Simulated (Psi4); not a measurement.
Run report: C₄H₂, energy and gradient calculation

C₄H₂, computed with B3LYP/aug-cc-pVDZ, RKS (Psi4 1.11).

A bond length was changed on purpose from its optimised value.

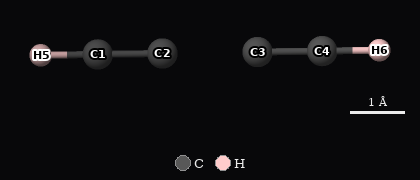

**Figure 1.** The structure as given in the input (ball-and-stick view, seen on its broad side; atoms are numbered from 1 in the order of the input). Sticks are drawn by distance; a stretched bond gets none, so the picture shows separate pieces. Bond lengths as drawn: C–C 1.20 Å and C–H 1.06 Å.

Input (calc.inp):
```
memory 2200 mb

molecule mol {
  0 1
  C      1.726976    -1.341271     0.699359
  C      0.820806    -0.637611     0.332379
  C     -0.513080     0.398350    -0.207780
  C     -1.419150     1.102170    -0.574710
  H      2.527726    -1.963011     1.023619
  H     -2.219770     1.724120    -0.898890
  units angstrom
  symmetry c1
}

set basis aug-cc-pVDZ
set reference rks
set puream true
set e_convergence 1e-09
set d_convergence 1e-08
set scf_type pk
set dft_radial_points 99
set dft_spherical_points 590

e, wfn = gradient('b3lyp', return_wfn=True)
print_variables()
```

Launch command:
```bash
psi4 -n 1 calc.inp calc.out
```

Log:
```
Psi4 1.11 release

gradient() will perform analytic gradient computation.

   => Loading Basis Set <=

    Name: AUG-CC-PVDZ
    Role: ORBITAL
    Keyword: BASIS

         ---------------------------------------------------------
                                   SCF
                              RKS Reference
                        1 Threads,   2098 MiB Core
         ---------------------------------------------------------

  ==> Geometry <==

    Molecular point group: c1
    Full point group: C1

    Geometry (in Angstrom), charge = 0, multiplicity = 1:

       Center              X                  Y                   Z               Mass
    ------------   -----------------  -----------------  -----------------  -----------------
         C           -0.000121123416    -0.000049193410     2.091157127987    12.000000000000
         C           -0.000121123416    -0.000049193410     0.886600867408    12.000000000000
         C            0.000013590730     0.000017996416    -0.886599284051    12.000000000000
         C            0.000201296207     0.000071453166    -2.091158549554    12.000000000000
         H           -0.000074396734    -0.000063944019     3.155537574678     1.007825032230
         H            0.000400166312     0.000170358176    -3.155539501079     1.007825032230

  Running in c1 symmetry.

  Rotational constants: A = 94629017.72164  B =      0.11716  C =      0.11716 [cm^-1]
  Rotational constants: A = 2836906582089.54248  B =   3512.33994  C =   3512.33994 [MHz]
  Nuclear repulsion =   71.353988586249386

  Charge       = 0
  Multiplicity = 1
  Electrons    = 26
  Nalpha       = 13
  Nbeta        = 13

  ==> Algorithm <==

  SCF Algorithm Type is PK.
  DIIS enabled.
  MOM disabled.
  Fractional occupation disabled.
  Guess Type is SAD.
  Energy threshold   = 1.00e-09
  Density threshold  = 1.00e-08
  Integral threshold = 1.00e-12

  ==> Primary Basis <==

  Basis Set: AUG-CC-PVDZ
    Blend: AUG-CC-PVDZ
    Number of shells: 46
    Number of basis functions: 110
    Number of Cartesian functions: 118
    Spherical Harmonics?: true
    Max angular momentum: 2

  ==> DFT Potential <==

   => LibXC <=

    Version 7.1.2

   => Composite Functional: B3LYP <=

    B3LYP Hyb-GGA Exchange-Correlation Functional

    Deriv               =              1
    GGA                 =           TRUE
    Meta                =          FALSE

    Exchange Hybrid     =           TRUE
    MP2 Hybrid          =          FALSE

   => Exchange Functionals <=

    0.0800   Slater exchange
    0.7200         Becke 88

   => Exact (HF) Exchange <=

    0.2000               HF

   => Correlation Functionals <=

    0.1900   Vosko, Wilk & Nusair (VWN5_RPA)
    0.8100   Lee, Yang & Parr

   => LibXC Density Thresholds  <==

    XC_HYB_GGA_XC_B3LYP:  1.00E-15

   => Molecular Quadrature <=

    Radial Scheme          =       TREUTLER
    Pruning Scheme         =           NONE
    Nuclear Scheme         =       TREUTLER

    Blocking Scheme        =         OCTREE
    BS radius alpha        =              1
    Pruning alpha          =              1
    Radial Points          =             99
    Spherical Points       =            590
    Total Points           =         339647
    Total Blocks           =           2541
    Max Points             =            256
    Max Functions          =            110
    Weights Tolerance      =       1.00E-15

  ==> Integral Setup <==

  Using in-core PK algorithm.
   Calculation information:
      Number of atoms:                   6
      Number of AO shells:              46
      Number of primitives:            114
      Number of atomic orbitals:       118
      Number of basis functions:       110

      Integral cutoff                 1.00e-12
      Number of threads:                 1

  Performing in-core PK
  Using 37277130 doubles for integral storage.
  We computed 566982 shell quartets total.
  Whereas there are 584821 unique shell quartets.

  ==> DiskJK: Disk-Based J/K Matrices <==

    J tasked:                  Yes
    K tasked:                  Yes
    wK tasked:                  No
    Memory [MiB]:             1117
    Schwarz Cutoff:          1E-12

  Cached 33.3% of DFT collocation blocks in 0.320 [GiB].

  Minimum eigenvalue in the overlap matrix is 1.6520775282E-05.
  Reciprocal condition number of the overlap matrix is 2.2863735639E-06.
    Using symmetric orthogonalization.

  ==> Pre-Iterations <==

  SCF Guess: Superposition of Atomic Densities via on-the-fly atomic UHF (no occupation information).

   -------------------------
    Irrep   Nso     Nmo
   -------------------------
     A        110     110
   -------------------------
    Total     110     110
   -------------------------

  ==> Iterations <==

                        Total Energy        Delta E     RMS |[F,P]|

   @RKS iter SAD:  -152.32319706683933   -1.52323e+02   0.00000e+00
   @RKS iter   1:  -153.13279736841119   -8.09600e-01   6.40426e-03 ADIIS/DIIS
   @RKS iter   2:  -153.10028840322423    3.25090e-02   6.80297e-03 ADIIS/DIIS
   @RKS iter   3:  -153.37064686634980   -2.70358e-01   2.95008e-03 ADIIS/DIIS
   @RKS iter   4:  -153.42696629280516   -5.63194e-02   2.92798e-04 ADIIS/DIIS
   @RKS iter   5:  -153.42755195990804   -5.85667e-04   1.45380e-05 DIIS
   @RKS iter   6:  -153.42755323566027   -1.27575e-06   3.15400e-06 DIIS
   @RKS iter   7:  -153.42755329777961   -6.21193e-08   2.66579e-07 DIIS
   @RKS iter   8:  -153.42755329820844   -4.28827e-10   7.61832e-08 DIIS
   @RKS iter   9:  -153.42755329823902   -3.05818e-11   3.31074e-08 DIIS
   @RKS iter  10:  -153.42755329824547   -6.45173e-12   5.10587e-09 DIIS
  Energy and wave function converged.

  ==> Post-Iterations <==

   Electrons on quadrature grid:
      Ntotal   =   26.0000001352 ; deviation = 1.352e-07

    Orbital Energies [Eh]
    ---------------------

    Doubly Occupied:

       1A    -10.258802     2A    -10.258749     3A    -10.221105
       4A    -10.221086     5A     -0.789224     6A     -0.769389
       7A     -0.583929     8A     -0.552936     9A     -0.493134
      10A     -0.338935    11A     -0.338935    12A     -0.296120
      13A     -0.296120

    Virtual:

      14A     -0.024980    15A     -0.024980    16A     -0.018976
      17A     -0.001717    18A      0.011046    19A      0.033892
      20A      0.044082    21A      0.044082    22A      0.055734
      23A      0.055734    24A      0.066682    25A      0.088638
      26A      0.106619    27A      0.114875    28A      0.114875
      29A      0.137130    30A      0.137130    31A      0.143485
      32A      0.177922    33A      0.177922    34A      0.185772
      35A      0.194641    36A      0.259621    37A      0.263410
      38A      0.266559    39A      0.266559    40A      0.292343
      41A      0.324140    42A      0.324140    43A      0.327255
      44A      0.327255    45A      0.354975    46A      0.354975
      47A      0.420330    48A      0.445292    49A      0.445292
      50A      0.492190    51A      0.494730    52A      0.547363
      53A      0.568925    54A      0.568925    55A      0.599006
      56A      0.608794    57A      0.616007    58A      0.616007
      59A      0.640722    60A      0.650643    61A      0.650643
      62A      0.652967    63A      0.652967    64A      0.656108
      65A      0.656108    66A      0.669508    67A      0.669508
      68A      0.727977    69A      0.929221    70A      0.964217
      71A      0.964217    72A      1.000834    73A      1.072729
      74A      1.123867    75A      1.123867    76A      1.287477
      77A      1.287477    78A      1.290547    79A      1.290547
      80A      1.337059    81A      1.344232    82A      1.344232
      83A      1.380827    84A      1.417382    85A      1.417382
      86A      1.467938    87A      1.557920    88A      1.557920
      89A      1.559054    90A      1.612127    91A      1.612127
      92A      1.678724    93A      1.678724    94A      1.759208
      95A      1.759208    96A      1.843954    97A      2.070178
      98A      2.070178    99A      2.081596   100A      2.150862
     101A      2.150862   102A      2.246312   103A      2.306378
     104A      2.310471   105A      2.385964   106A      2.501068
     107A      2.501068   108A      3.534949   109A      3.606807
     110A      3.925632

    Final Occupation by Irrep:
              A
    DOCC [    13 ]
    NA   [    13 ]
    NB   [    13 ]

  @RKS Final Energy:  -153.42755329824547

   => Energetics <=

    Nuclear Repulsion Energy =             71.3539885862493861
    One-Electron Energy =                -345.8190259338945793
    Two-Electron Energy =                 138.9601348969735284
    DFT Exchange-Correlation Energy =     -17.9226508475738129
    Empirical Dispersion Energy =           0.0000000000000000
    VV10 Nonlocal Energy =                  0.0000000000000000
    Total Energy =                       -153.4275532982454706

Computation Completed

Properties will be evaluated at   0.000000,   0.000000,   0.000000 [a0]

Properties computed using the SCF density matrix

 Multipole Moments:

 ------------------------------------------------------------------------------------
     Multipole            Electronic (a.u.)      Nuclear  (a.u.)        Total (a.u.)
 ------------------------------------------------------------------------------------

 L = 1.  Multiply by 2.5417464519 to convert [e a0] to [Debye]
 Dipole X            :         -0.0001930            0.0003054            0.0001124
 Dipole Y            :         -0.0000621            0.0000998            0.0000376
 Dipole Z            :          0.0000021           -0.0000018            0.0000003
 Magnitude           :                                                    0.0001185

 ------------------------------------------------------------------------------------

	total time  =         12 seconds =       0.20 minutes

         ------------------------------------------------------------
                                   SCF GRAD
         ------------------------------------------------------------

  ==> Geometry <==

    Molecular point group: c1
    Full point group: C1

    Geometry (in Angstrom), charge = 0, multiplicity = 1:

       Center              X                  Y                   Z               Mass
    ------------   -----------------  -----------------  -----------------  -----------------
         C           -0.000121123416    -0.000049193410     2.091157127987    12.000000000000
         C           -0.000121123416    -0.000049193410     0.886600867408    12.000000000000
         C            0.000013590730     0.000017996416    -0.886599284051    12.000000000000
         C            0.000201296207     0.000071453166    -2.091158549554    12.000000000000
         H           -0.000074396734    -0.000063944019     3.155537574678     1.007825032230
         H            0.000400166312     0.000170358176    -3.155539501079     1.007825032230

  Nuclear repulsion =   71.353988586249386

  ==> Basis Set <==

  Basis Set: AUG-CC-PVDZ
    Blend: AUG-CC-PVDZ
    Number of shells: 46
    Number of basis functions: 110
    Number of Cartesian functions: 118
    Spherical Harmonics?: true
    Max angular momentum: 2

  ==> DirectJKGrad: Integral-Direct SCF Gradients <==

    Gradient:                    1
    J tasked:                  Yes
    K tasked:                  Yes
    wK tasked:                  No
    Integrals threads:           1
    Schwarz Cutoff:          1E-12

  ==> DFT Potential <==

   => LibXC <=

    Version 7.1.2

   => Composite Functional: B3LYP <=

    B3LYP Hyb-GGA Exchange-Correlation Functional

    Deriv               =              1
    GGA                 =           TRUE
    Meta                =          FALSE

    Exchange Hybrid     =           TRUE
    MP2 Hybrid          =          FALSE

   => Exchange Functionals <=

    0.0800   Slater exchange
    0.7200         Becke 88

   => Exact (HF) Exchange <=

    0.2000               HF

   => Correlation Functionals <=

    0.1900   Vosko, Wilk & Nusair (VWN5_RPA)
    0.8100   Lee, Yang & Parr

   => LibXC Density Thresholds  <==

    XC_HYB_GGA_XC_B3LYP:  1.00E-15

   => Molecular Quadrature <=

    Radial Scheme          =       TREUTLER
    Pruning Scheme         =           NONE
    Nuclear Scheme         =       TREUTLER

    Blocking Scheme        =         OCTREE
    BS radius alpha        =              1
    Pruning alpha          =              1
    Radial Points          =             99
    Spherical Points       =            590
    Total Points           =         339647
    Total Blocks           =           2541
    Max Points             =            256
    Max Functions          =            110
    Weights Tolerance      =       1.00E-15

  -Total Gradient:
     Atom            X                  Y                   Z
    ------   -----------------  -----------------  -----------------
       1       -0.000001639820     0.000000196665    -0.004794689700
       2       -0.000010484520    -0.000005300508     0.144782933479
       3        0.000011539735     0.000005759034    -0.144776331900
       4       -0.000002016916    -0.000001667357     0.004788431481
       5        0.000001761519     0.000000158872    -0.004488434881
       6        0.000000839825     0.000000853251     0.004488091520

	total time  =          6 seconds =       0.10 minutes

  Variable Map:
  ----------------------------------------------------------------------------
  "CURRENT ENERGY"              =>    -153.427553298245
  "CURRENT REFERENCE ENERGY"    =>    -153.427553298245
  "DD SOLVATION ENERGY"         =>       0.000000000000
  "DFT FUNCTIONAL TOTAL ENERGY" =>    -153.427553298245
  "DFT TOTAL ENERGY"            =>    -153.427553298245
  "DFT VV10 ENERGY"             =>       0.000000000000
  "DFT XC ENERGY"               =>     -17.922650847574
  "GRID ELECTRONS ALPHA"        =>      13.000000067613
  "GRID ELECTRONS BETA"         =>      13.000000067613
  "GRID ELECTRONS TOTAL"        =>      26.000000135227
  "NUCLEAR REPULSION ENERGY"    =>      71.353988586249
  "ONE-ELECTRON ENERGY"         =>    -345.819025933895
  "PCM POLARIZATION ENERGY"     =>       0.000000000000
  "PE ENERGY"                   =>       0.000000000000
  "SCF ITERATION ENERGY"        =>    -153.427553298245
  "SCF ITERATIONS"              =>      10.000000000000
  "SCF TOTAL ENERGY"            =>    -153.427553298245
  "TWO-ELECTRON ENERGY"         =>     138.960134896974
  "XC GRID RADIAL POINTS"       =>      99.000000000000
  "XC GRID SPHERICAL POINTS"    =>     590.000000000000
  "XC GRID TOTAL POINTS"        =>  339647.000000000000

  Array Variable Map:
  ----------------------------------------------------------------------------
  "CURRENT DIPOLE"              =>       0.000112399657 ... 0.000000293864 1 by 3
  "CURRENT GRADIENT"            =>      -0.000001639820 ... 0.004488091520 6 by 3
  "DFT TOTAL GRADIENT"          =>      -0.000001639820 ... 0.004488091520 6 by 3
  "SCF DIPOLE"                  =>       0.000112399657 ... 0.000000293864 1 by 3
  "SCF TOTAL ENERGIES"          =>    -152.323197066839 ... -153.427553298245 1 by 11
  "SCF TOTAL GRADIENT"          =>      -0.000001639820 ... 0.004488091520 6 by 3

    Psi4 run time: 0:00:18.34
```

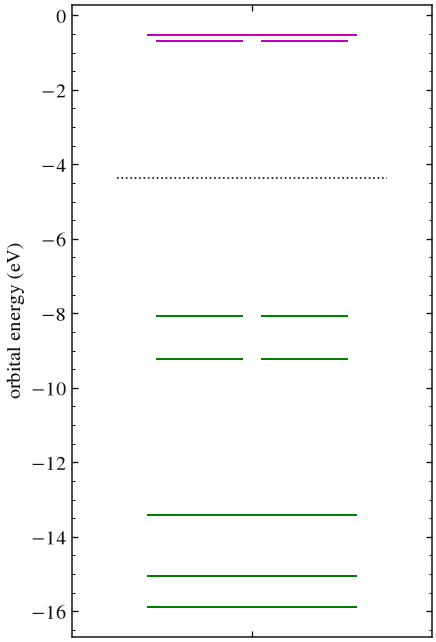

**Figure 2.** Orbital energies near the frontier; the dotted line parts filled from empty levels, and levels within 0.02 eV of each other stand side by side. Highest filled −8.06 eV, lowest empty −0.68 eV, 7.38 eV apart.

Key numbers:

| quantity | value |
| --- | --- |
| outcome | converged |
| total energy | −153.427553 hartree |
| basis functions | 110 |
| largest force | 7.445 eV/Å |
| HOMO | −8.06 eV |
| LUMO | −0.68 eV |
| dipole moment | 0.00 D |
| hardware | 1 thread of Intel Xeon (Granite Rapids), 32 GiB of memory available, shared host |
| wall time | 19 s |
| peak memory | 0.84 GiB |
